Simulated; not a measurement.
# Geometry relaxation, with input and output: In7As7H20 (charge +1) (part 2 of 2)

In7As7H20 (In7As7 zinc blende off sphere), charge +1, multiplicity 2; UKS PBE-D4/def2-SVP. The geometry: PBE-D4/def2-SVP start.

### Trajectory as extended XYZ (Å, eV, eV/Å), 3 of the 32 frames kept, from step=1 to step=32
```
34
Properties=species:S:1:pos:R:3:forces:R:3 step=1 energy=-462315.25865
In    0.5567   -4.1754    0.8816   -0.0248  -0.2819  -0.2104
In   -2.7052    2.7707   -2.2758   -0.1995   0.0246  -0.1388
In    0.9314   -0.6651   -2.1782   -0.0150  -0.1299  -0.1538
In   -2.5229   -1.0834    0.6577   -0.1304  -0.1942  -0.1490
In    0.9667   -0.5707    3.5718    0.4851   0.1108   0.3980
In    1.2605    1.9702    1.5389    0.4171   0.2448   0.2303
In    4.2363   -1.1659    0.7631    0.6482   0.0275  -0.0650
As   -3.8125    0.6039   -1.0334   -0.1258   0.0234  -0.0446
As   -0.6155   -2.2750   -0.7293    0.0272   0.0572   0.0126
As    2.1909   -2.3755    2.0904   -0.3643  -0.0332   0.0489
As   -0.7115    1.2063   -3.2987    0.1708  -0.0181  -0.0205
As   -1.5594    4.0309   -0.2589    0.1109  -0.0753  -0.2864
As    2.4363    0.5747   -0.3729   -0.3678   0.0628  -0.1040
As   -0.9670    0.5598    2.0668   -0.4086  -0.0230  -0.1774
H     1.5310   -5.1866   -0.1410   -0.0290   0.0622   0.0296
H    -0.7128   -4.6148    1.9898    0.0625   0.0725   0.0748
H    -3.7595    3.3538   -3.5316    0.0300   0.0025   0.1178
H     1.8079   -1.4249   -3.4784   -0.0229   0.0457   0.0514
H    -3.6579   -2.0005    1.6019    0.0475   0.0722   0.0252
H     0.8562   -0.5529    5.3021   -0.0740   0.0203  -0.1165
H     2.0687    0.9982    3.0352   -0.0613  -0.0328  -0.0495
H     1.4068    3.6641    1.8459   -0.0595  -0.0781  -0.0160
H     4.7580   -2.2163   -0.5185   -0.0978   0.0242   0.0439
H     5.1614   -0.2376    1.9052   -0.0999  -0.0415  -0.0001
H    -4.5264   -0.2736   -2.0626    0.0695  -0.0381   0.0591
H    -5.0809    1.0585   -0.3114    0.0336  -0.0108   0.0097
H    -1.4030   -3.0339   -1.8012    0.0165   0.0224   0.0393
H     2.8727   -3.1674    3.2097   -0.0463   0.0187   0.0265
H    -1.2115    0.5454   -4.5860   -0.0255   0.0254   0.0440
H     0.2479    2.1708   -3.9978   -0.0281   0.0115   0.0215
H    -0.2402    3.3049   -0.6047    0.0366   0.0029   0.0560
H    -1.1730    5.2136   -1.1748   -0.0072   0.0277   0.1972
H     3.1681    1.6460   -1.1829    0.0201  -0.0134   0.0288
H    -1.7982    1.3476    3.0782    0.0122   0.0110   0.0173
34
Properties=species:S:1:pos:R:3:forces:R:3 step=17 energy=-462315.85977
In    0.4510   -4.2003    0.8921   -0.0036  -0.0053  -0.0016
In   -2.8501    2.5627   -2.3699    0.0113  -0.0062   0.0262
In    0.9543   -0.6465   -2.1895   -0.0080  -0.0030  -0.0190
In   -2.4631   -0.9736    0.6369   -0.0003  -0.0140   0.0099
In    0.9775   -0.4744    3.4288   -0.0076   0.0087  -0.0111
In    1.7033    2.0426    1.5053    0.0187   0.0032  -0.0030
In    4.3513   -1.2246    0.8119   -0.0129   0.0016   0.0011
As   -3.9581    0.4101   -1.1749   -0.0805  -0.0142  -0.0568
As   -0.6208   -2.2366   -0.7560    0.0049  -0.0095   0.0100
As    2.1367   -2.3458    2.0187    0.0066  -0.0124  -0.0013
As   -0.7411    1.2034   -3.3575    0.0040  -0.0039  -0.0040
As   -1.4977    3.1661   -0.1070    0.1070   0.1967  -0.0357
As    2.5967    0.5302   -0.4489    0.0078  -0.0073  -0.0013
As   -0.8566    0.9662    1.6877    0.0052  -0.0030   0.0129
H     1.4561   -5.1793   -0.1118    0.0014   0.0037   0.0035
H    -0.8393   -4.4850    2.0092   -0.0013   0.0064  -0.0012
H    -3.7999    3.6710   -3.2854    0.0029  -0.0013   0.0023
H     1.7845   -1.3509   -3.5417   -0.0004   0.0007   0.0034
H    -3.4406   -1.6660    1.8846    0.0011   0.0023  -0.0002
H     0.4423   -0.2070    5.0503    0.0040   0.0020  -0.0001
H     2.2336    1.0316    3.0197    0.0014   0.0031  -0.0023
H     1.7195    3.7434    1.7783   -0.0026  -0.0014  -0.0020
H     4.8714   -2.3476   -0.3885    0.0012  -0.0014   0.0007
H     5.0990   -0.2119    1.9982    0.0038  -0.0055   0.0001
H    -4.4373   -0.5700   -2.2452    0.0236   0.0325   0.0560
H    -5.3314    0.7717   -0.6087    0.0594  -0.0184  -0.0230
H    -1.4623   -2.9209   -1.8359   -0.0048   0.0139  -0.0046
H     2.6938   -3.0887    3.2392   -0.0005   0.0061   0.0056
H    -1.2428    0.5344   -4.6363    0.0066  -0.0026   0.0021
H     0.1142    2.2614   -4.0517   -0.0035   0.0042   0.0024
H    -0.0842    3.3739   -0.6892   -0.1608  -0.0183   0.0781
H    -1.6901    4.6350    0.3361    0.0239  -0.1576  -0.0354
H     3.3562    1.5468   -1.3019   -0.0048   0.0020   0.0011
H    -1.6260    1.6787    2.8030   -0.0033  -0.0015  -0.0130
34
Properties=species:S:1:pos:R:3:forces:R:3 step=32 energy=-462315.88053
In    0.4042   -4.2225    0.9852   -0.0026   0.0025  -0.0020
In   -2.8325    2.5571   -2.3591   -0.0025   0.0051  -0.0005
In    0.9528   -0.7600   -2.2360   -0.0012  -0.0030  -0.0027
In   -2.4206   -0.9488    0.6531    0.0015  -0.0009  -0.0028
In    1.0307   -0.3823    3.3298    0.0013  -0.0001   0.0037
In    1.7992    1.9958    1.2595    0.0013   0.0046  -0.0007
In    4.3952   -1.4171    0.7969    0.0003  -0.0028   0.0011
As   -3.8957    0.3394   -1.2523    0.0010  -0.0003   0.0003
As   -0.6173   -2.2833   -0.7241    0.0000  -0.0013   0.0024
As    2.1391   -2.3774    2.0541   -0.0001  -0.0032   0.0000
As   -0.5912    1.3231   -3.2143    0.0050   0.0082  -0.0198
As   -1.7973    3.2715    0.0202   -0.0010   0.0172   0.0038
As    2.7070    0.3336   -0.5596   -0.0004  -0.0014  -0.0025
As   -0.8060    1.0568    1.5563   -0.0008  -0.0035   0.0019
H     1.3902   -5.2641    0.0276   -0.0002  -0.0003   0.0007
H    -0.9037   -4.4205    2.1006    0.0011   0.0001   0.0009
H    -3.7511    3.6007   -3.3776    0.0007  -0.0004   0.0012
H     1.6217   -1.4850   -3.6628   -0.0008   0.0016   0.0017
H    -3.4032   -1.5677    1.9337   -0.0002   0.0011   0.0002
H     0.5343   -0.0082    4.9439    0.0006  -0.0002  -0.0003
H     2.3089    1.0920    2.8420   -0.0015  -0.0011  -0.0008
H     1.8438    3.7149    1.3866   -0.0001  -0.0020   0.0001
H     4.8543   -2.6174   -0.3533    0.0004   0.0014   0.0012
H     5.1995   -0.3804    1.9226   -0.0006   0.0006  -0.0008
H    -4.2256   -0.6629   -2.3518    0.0010  -0.0027   0.0002
H    -5.3240    0.6113   -0.7927   -0.0021  -0.0004  -0.0023
H    -1.5012   -2.9685   -1.7693    0.0013   0.0021   0.0004
H     2.6502   -3.0631    3.3272   -0.0003   0.0027  -0.0010
H    -0.9223    0.9422   -4.6572    0.0068   0.0042   0.0150
H     0.3564    2.4691   -3.5692   -0.0128  -0.0131   0.0048
H    -0.5778    4.1472   -0.2703   -0.0052  -0.0040   0.0019
H    -2.6324    4.3594    0.7077    0.0083  -0.0136  -0.0061
H     3.4880    1.2925   -1.4594   -0.0007   0.0013   0.0011
H    -1.4735    1.7227    2.7621    0.0022   0.0017  -0.0005
```

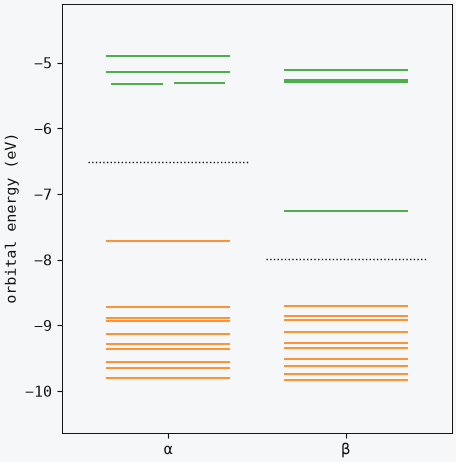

*Orbital energies near the frontier for α and β spins; the dotted line parts filled from empty levels, and levels within 0.02 eV of each other stand side by side.*

α: highest filled −7.72 eV, lowest empty −5.32 eV, 2.40 eV apart; β: highest filled −8.71 eV, lowest empty −7.27 eV, 1.44 eV apart.

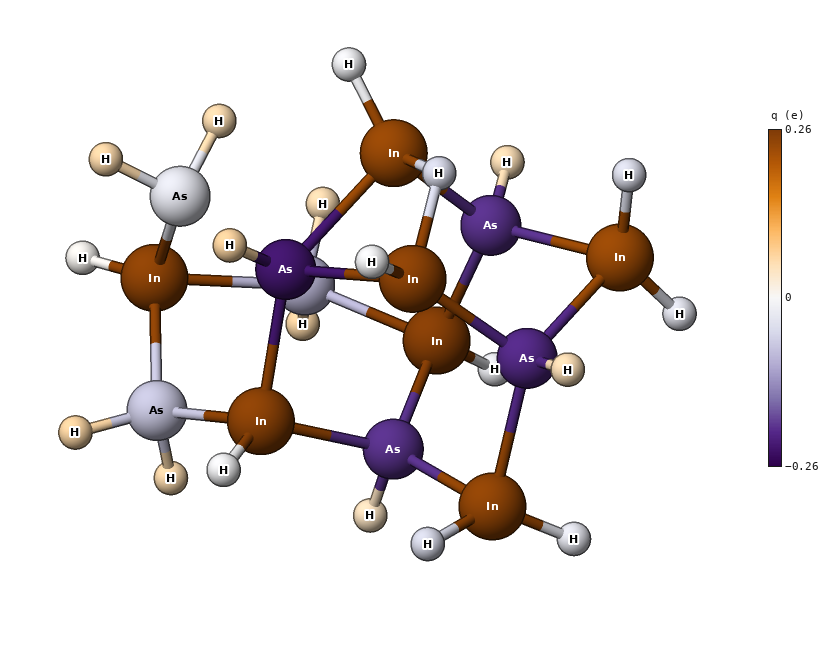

*Mulliken charges, as the colour of each atom (ball-and-stick view, seen at a tilt).*

By element: In +0.23 to +0.25, As −0.23 to −0.03 and H −0.05 to +0.06 e.

This output came from the following input.

### The input
```yaml
crystal:
  periodic: [false, false, false]
  atoms:
    - {symbol: In, position_ang: [0.556665, -4.175424, 0.881605]}
    - {symbol: In, position_ang: [-2.705187, 2.770672, -2.275827]}
    - {symbol: In, position_ang: [0.931384, -0.665075, -2.178211]}
    - {symbol: In, position_ang: [-2.522864, -1.083360, 0.657739]}
    - {symbol: In, position_ang: [0.966737, -0.570715, 3.571797]}
    - {symbol: In, position_ang: [1.260469, 1.970163, 1.538860]}
    - {symbol: In, position_ang: [4.236298, -1.165902, 0.763147]}
    - {symbol: As, position_ang: [-3.812542, 0.603918, -1.033416]}
    - {symbol: As, position_ang: [-0.615470, -2.275034, -0.729340]}
    - {symbol: As, position_ang: [2.190897, -2.375481, 2.090356]}
    - {symbol: As, position_ang: [-0.711462, 1.206314, -3.298665]}
    - {symbol: As, position_ang: [-1.559397, 4.030929, -0.258927]}
    - {symbol: As, position_ang: [2.436302, 0.574670, -0.372875]}
    - {symbol: As, position_ang: [-0.967023, 0.559806, 2.066817]}
    - {symbol: H, position_ang: [1.530970, -5.186616, -0.141012]}
    - {symbol: H, position_ang: [-0.712806, -4.614783, 1.989779]}
    - {symbol: H, position_ang: [-3.759477, 3.353799, -3.531640]}
    - {symbol: H, position_ang: [1.807880, -1.424868, -3.478393]}
    - {symbol: H, position_ang: [-3.657927, -2.000511, 1.601863]}
    - {symbol: H, position_ang: [0.856227, -0.552898, 5.302137]}
    - {symbol: H, position_ang: [2.068687, 0.998248, 3.035161]}
    - {symbol: H, position_ang: [1.406751, 3.664093, 1.845928]}
    - {symbol: H, position_ang: [4.757994, -2.216272, -0.518508]}
    - {symbol: H, position_ang: [5.161410, -0.237614, 1.905166]}
    - {symbol: H, position_ang: [-4.526445, -0.273560, -2.062561]}
    - {symbol: H, position_ang: [-5.080918, 1.058523, -0.311370]}
    - {symbol: H, position_ang: [-1.403018, -3.033946, -1.801193]}
    - {symbol: H, position_ang: [2.872743, -3.167431, 3.209657]}
    - {symbol: H, position_ang: [-1.211516, 0.545412, -4.586008]}
    - {symbol: H, position_ang: [0.247911, 2.170817, -3.997811]}
    - {symbol: H, position_ang: [-0.240217, 3.304890, -0.604703]}
    - {symbol: H, position_ang: [-1.172959, 5.213556, -1.174847]}
    - {symbol: H, position_ang: [3.168148, 1.646044, -1.182940]}
    - {symbol: H, position_ang: [-1.798244, 1.347648, 3.078217]}
basis:
  gaussian: {orbitals: def2-SVP, fitting: {mean_field: def2-universal-jkfit}}
total_charge: 1
magnetization: {spin_polarized: true, initial_magnetization: 1}
hamiltonian: {xc: pbe, dispersion: d4}
scf: {lower_state_search: "off"}
output: {orbitals: {seedname: orbitals}}
relax: {f_tol: 0.03, max_steps: 70}
```

Command:
```bash
dft run in.yaml --threads 2 --pin off --events-out ev --progress --plain --max-ram 32768MiB --backend cuda --devices 0, --max-vram 18GiB
```

### Results in brief

```tsv
quantity	value
outcome	converged
total energy	−462315.8806 eV
mean-field energy	−462313.6734 eV
dispersion energy	−2.2072 eV
⟨S²⟩	0.751
HOMO (either spin)	−7.72 eV
LUMO (either spin)	−7.27 eV
largest force (length of the vector) at the end	0.022 eV/Å
hardware	2 CPU threads and a GPU, shared host
wall time	4.4 min (CPU time 5.1 min)
peak memory	1.2 GiB
```

Hardware used: one NVIDIA H100 GPU, with 2 threads of AMD EPYC 7R13. The machine and GPU were shared with other jobs. The program was a development build.
